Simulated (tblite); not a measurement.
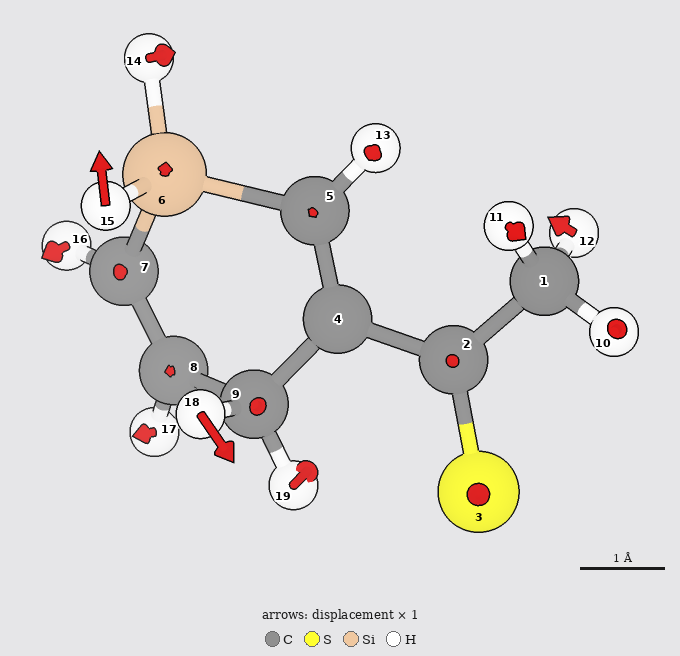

A relaxation of C7H10SSi. The starting structure is drawn; red arrows show the displacements, at their true length. The two geometries are superimposed by the best rigid fit.

A ball-and-stick model, seen at a tilt.

Level of theory: tblite, GFN2-xTB geometry optimisation, gas phase. 

Q: What happened in the run?

A: Over 116 geometry steps the energy falls by 7.91 kcal/mol. The largest move after the best rigid fit is that of H18, 0.80 Å. Largest moves by element: H 0.80 Å, S 0.52 Å, C 0.27 Å, Si 0.18 Å. Some distances before and after: C1–H10 1.122 → 1.087 Å, C9–H18 1.130 → 1.098 Å, C4–C9 1.479 → 1.505 Å, C2–C4 1.482 → 1.456 Å. Bond angles that change, for instance: C4–C5–Si6 113.7° → 123.3°, Si6–C7–C8 113.9° → 121.3°, C8–C7–H16 124.7° → 118.5°. Among other motions, torsion angles change about C1–C2 by about 30°, C4–C9 by about 25°, C8–C9 by about 25°. The run took 0.89 s on 1 thread of Arm Neoverse V2 (shared host).
